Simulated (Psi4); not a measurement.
**CH₅AlS: single-point calculation**

- system: CH₅AlS, SMILES C[S][AlH2]
- method: MP2/6-31G*, RHF (Psi4 1.11)

The geometry comes from this level: PBE0-D4/def2-TZVP.

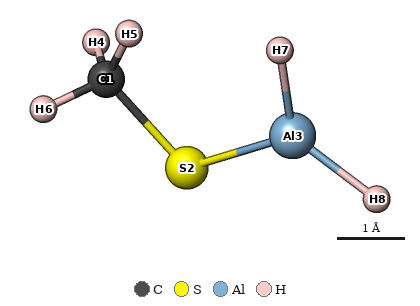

*The structure as given in the input (ball-and-stick view, seen at a tilt; atoms are numbered from 1 in the order of the input). Sticks mark near contacts.*

Bond lengths as drawn: Al–H 1.58 Å, Al–S 2.17 Å, C–H 1.09 Å and C–S 1.82 Å.

**The input (job.dat)**
```
memory 1600 mb

molecule {
  0 1
  C     -0.724600     1.053200    -0.503600
  S     -1.089900    -0.442800     0.469800
  Al     0.859700    -1.372400     0.651800
  H     -1.303700     1.020900    -1.425600
  H      0.334900     1.125300    -0.747500
  H     -1.020100     1.927600     0.074700
  H      2.088300    -0.637300    -0.027600
  H      0.947600    -2.731800     1.452200
  units angstrom
  symmetry c1
}

set basis 6-31G*
set reference rhf
set scf_type df
set num_frozen_docc 11
set guess huckel

E, wfn = energy("mp2", return_wfn=True)
```

Launched with:
```bash
psi4 -n 1 job.dat job.out
```

**What the program printed**
```
Psi4 1.11 release

   => Loading Basis Set <=

    Name: 6-31G*
    Role: ORBITAL
    Keyword: BASIS

         ---------------------------------------------------------
                                   SCF
                              RHF Reference
                        1 Threads,   1525 MiB Core
         ---------------------------------------------------------

  ==> Geometry <==

    Molecular point group: c1
    Full point group: C1

    Geometry (in Angstrom), charge = 0, multiplicity = 1:

       Center              X                  Y                   Z               Mass
    ------------   -----------------  -----------------  -----------------  -----------------
         C           -0.470755485467     1.551117101698    -0.844221684305    12.000000000000
         S           -0.836055485467     0.055117101698     0.129178315695    31.972071174400
         AL           1.113544514533    -0.874482898302     0.311178315695    26.981538530000
         H           -1.049855485467     1.518817101698    -1.766221684305     1.007825032230
         H            0.588744514533     1.623217101698    -1.088121684305     1.007825032230
         H           -0.766255485467     2.425517101698    -0.265921684305     1.007825032230
         H            2.342144514533    -0.139382898302    -0.368221684305     1.007825032230
         H            1.201444514533    -2.233882898302     1.111578315695     1.007825032230

  Running in c1 symmetry.

  Rotational constants: A =      0.51603  B =      0.14110  C =      0.11317 [cm^-1]
  Rotational constants: A =  15470.14539  B =   4230.18130  C =   3392.72273 [MHz]
  Nuclear repulsion =  134.572350751867305

  Charge       = 0
  Multiplicity = 1
  Electrons    = 40
  Nalpha       = 20
  Nbeta        = 20

  ==> Algorithm <==

  SCF Algorithm Type is DF.
  DIIS enabled.
  MOM disabled.
  Fractional occupation disabled.
  Guess Type is HUCKEL.
  Energy threshold   = 1.00e-08
  Density threshold  = 1.00e-08
  Integral threshold = 1.00e-12

  ==> Primary Basis <==

  Basis Set: 6-31G*
    Blend: 6-31G*
    Number of shells: 32
    Number of basis functions: 63
    Number of Cartesian functions: 63
    Spherical Harmonics?: false
    Max angular momentum: 2

   => Loading Basis Set <=

    Name: (6-31G* AUX)
    Role: JKFIT
    Keyword: DF_BASIS_SCF

  ==> Integral Setup <==

  DFHelper Memory: AOs need 0.016 GiB; user supplied 1.118 GiB.
  SCF_SUBTYPE=INCORE selected. In-core MEM_DF algorithm will be used.
  Using in-core AOs.

  ==> MemDFJK: Density-Fitted J/K Matrices <==

    J tasked:                   Yes
    K tasked:                   Yes
    wK tasked:                   No
    Memory [MiB]:              1144
    Algorithm:                 Core
    Schwarz Cutoff:           1E-12
    Mask sparsity (%):       0.5543
    Fitting Condition:        1E-10

   => Auxiliary Basis Set <=

  Basis Set: (6-31G* AUX)
    Blend: CC-PVDZ-JKFIT
    Number of shells: 141
    Number of basis functions: 466
    Number of Cartesian functions: 466
    Spherical Harmonics?: false
    Max angular momentum: 3

  Minimum eigenvalue in the overlap matrix is 1.0365455550E-02.
  Reciprocal condition number of the overlap matrix is 1.6691600804E-03.
    Using symmetric orthogonalization.

  ==> Pre-Iterations <==

   -------------------------------------------------------
    Irrep   Nso     Nmo     Nalpha   Nbeta   Ndocc  Nsocc
   -------------------------------------------------------
     A         63      63      20      20      20       0
   -------------------------------------------------------
    Total      63      63      20      20      20       0
   -------------------------------------------------------

  ==> Iterations <==

                           Total Energy        Delta E     RMS |[F,P]|

   @DF-RHF iter   1:  -679.54911292593272   -6.79549e+02   2.12570e-02 ADIIS/DIIS
   @DF-RHF iter   2:  -680.13434707099793   -5.85234e-01   6.30158e-03 ADIIS/DIIS
   @DF-RHF iter   3:  -680.20735932196430   -7.30123e-02   2.12655e-03 ADIIS/DIIS
   @DF-RHF iter   4:  -680.21774740777880   -1.03881e-02   2.94031e-04 ADIIS/DIIS
   @DF-RHF iter   5:  -680.21818366962725   -4.36262e-04   8.05925e-05 DIIS
   @DF-RHF iter   6:  -680.21822949461557   -4.58250e-05   2.54723e-05 DIIS
   @DF-RHF iter   7:  -680.21823608802924   -6.59341e-06   6.58648e-06 DIIS
   @DF-RHF iter   8:  -680.21823650746194   -4.19433e-07   1.42784e-06 DIIS
   @DF-RHF iter   9:  -680.21823652140915   -1.39472e-08   3.44770e-07 DIIS
   @DF-RHF iter  10:  -680.21823652213732   -7.28164e-10   7.99287e-08 DIIS
   @DF-RHF iter  11:  -680.21823652218904   -5.17275e-11   2.58270e-08 DIIS
   @DF-RHF iter  12:  -680.21823652219393   -4.88853e-12   5.65904e-09 DIIS
  Energy and wave function converged.

  ==> Post-Iterations <==

    Orbital Energies [Eh]
    ---------------------

    Doubly Occupied:

       1A    -91.920603     2A    -58.480152     3A    -11.259511
       4A     -8.933840     5A     -6.616586     6A     -6.615142
       7A     -6.614179     8A     -4.904409     9A     -3.219378
      10A     -3.217156    11A     -3.216225    12A     -1.027869
      13A     -0.847824    14A     -0.609115    15A     -0.590363
      16A     -0.549305    17A     -0.488797    18A     -0.436844
      19A     -0.400070    20A     -0.358661

    Virtual:

      21A      0.049644    22A      0.121293    23A      0.150310
      24A      0.160629    25A      0.231646    26A      0.240815
      27A      0.287045    28A      0.295277    29A      0.313325
      30A      0.323158    31A      0.373550    32A      0.402568
      33A      0.512851    34A      0.589807    35A      0.590027
      36A      0.625639    37A      0.638593    38A      0.668376
      39A      0.709113    40A      0.746703    41A      0.755151
      42A      0.825495    43A      0.842482    44A      0.869169
      45A      1.110316    46A      1.128196    47A      1.162883
      48A      1.174318    49A      1.174794    50A      1.184129
      51A      1.257319    52A      1.297899    53A      1.396604
      54A      1.459691    55A      1.521114    56A      1.995164
      57A      1.997882    58A      2.363048    59A      2.475900
      60A      2.565389    61A      2.583152    62A      4.330967
      63A      4.618122

    Final Occupation by Irrep:
              A
    DOCC [    20 ]
    NA   [    20 ]
    NB   [    20 ]

  @DF-RHF Final Energy:  -680.21823652219393

   => Energetics <=

    Nuclear Repulsion Energy =            134.5723507518673046
    One-Electron Energy =               -1208.9691134270944985
    Two-Electron Energy =                 394.1785261530331468
    Total Energy =                       -680.2182365221940472

Computation Completed

Properties will be evaluated at   0.000000,   0.000000,   0.000000 [a0]

Properties computed using the SCF density matrix

 Multipole Moments:

 ------------------------------------------------------------------------------------
     Multipole            Electronic (a.u.)      Nuclear  (a.u.)        Total (a.u.)
 ------------------------------------------------------------------------------------

 L = 1.  Multiply by 2.5417464519 to convert [e a0] to [Debye]
 Dipole X            :         -0.6140731            1.1166025            0.5025294
 Dipole Y            :         -3.4575441            3.8070121            0.3494681
 Dipole Z            :          2.2049356           -2.5134631           -0.3085274
 Magnitude           :                                                    0.6854581

 ------------------------------------------------------------------------------------

	total time  =          1 seconds =       0.02 minutes

  //>>>>>>>>>>>>>>>>>>>>>>>>>>>>>>>>>>>//
  //               DFMP2               //
  //<<<<<<<<<<<<<<<<<<<<<<<<<<<<<<<<<<<//

   => Loading Basis Set <=

    Name: (6-31G* AUX)
    Role: RIFIT
    Keyword: DF_BASIS_MP2

	 --------------------------------------------------------
	                          DF-MP2
	      2nd-Order Density-Fitted Moller-Plesset Theory
	              RMP2 Wavefunction,   1 Threads

	 --------------------------------------------------------

   => Auxiliary Basis Set <=

  Basis Set: (6-31G* AUX)
    Blend: CC-PVDZ-RI
    Number of shells: 96
    Number of basis functions: 278
    Number of Cartesian functions: 321
    Spherical Harmonics?: true
    Max angular momentum: 3

	 --------------------------------------------------------
	                 NBF =    63, NAUX =   278
	 --------------------------------------------------------
	   CLASS    FOCC     OCC    AOCC    AVIR     VIR    FVIR
	   PAIRS      11      20       9      43      43       0
	 --------------------------------------------------------

	-----------------------------------------------------------
	 ==================> DF-MP2 Energies <====================
	-----------------------------------------------------------
	 Reference Energy          =    -680.2182365221939335 [Eh]
	 Singles Energy            =      -0.0000000000000000 [Eh]
	 Same-Spin Energy          =      -0.0672987710863888 [Eh]
	 Opposite-Spin Energy      =      -0.2368132957235257 [Eh]
	 Correlation Energy        =      -0.3041120668099145 [Eh]
	 Total Energy              =    -680.5223485890038546 [Eh]
	-----------------------------------------------------------
	 ================> DF-SCS-MP2 Energies <==================
	-----------------------------------------------------------
	 SCS Same-Spin Scale       =       0.3333333333333333 [-]
	 SCS Opposite-Spin Scale   =       1.2000000000000000 [-]
	 SCS Same-Spin Energy      =      -0.0224329236954629 [Eh]
	 SCS Opposite-Spin Energy  =      -0.2841759548682308 [Eh]
	 SCS Correlation Energy    =      -0.3066088785636937 [Eh]
	 SCS Total Energy          =    -680.5248454007576129 [Eh]
	-----------------------------------------------------------

	total time  =          0 seconds =       0.00 minutes

    Psi4 run time: 0:00:01.19
```

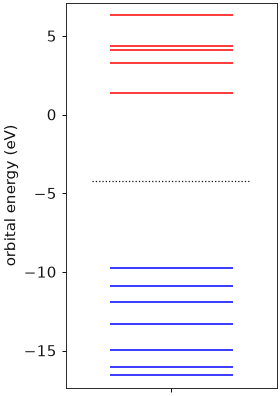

*Orbital energies near the frontier (SCF reference); the dotted line parts filled from empty levels, and levels within 0.02 eV of each other stand side by side.*

Highest filled −9.76 eV, lowest empty 1.35 eV, 11.11 eV apart.

**Results in brief**

```csv
quantity,value
outcome,converged
total energy,−680.522349 hartree
SCF energy,−680.218237 hartree
MP2 energy,−680.522349 hartree
correlation energy,−0.304112 hartree
basis functions,63
HOMO of the SCF reference,−9.76 eV
LUMO of the SCF reference,1.35 eV
hardware,"1 thread of Intel Xeon @ 2.90GHz (Ice Lake), 64 GiB of memory available, shared host"
wall time,2.5 s
peak memory,0.2 GiB
```
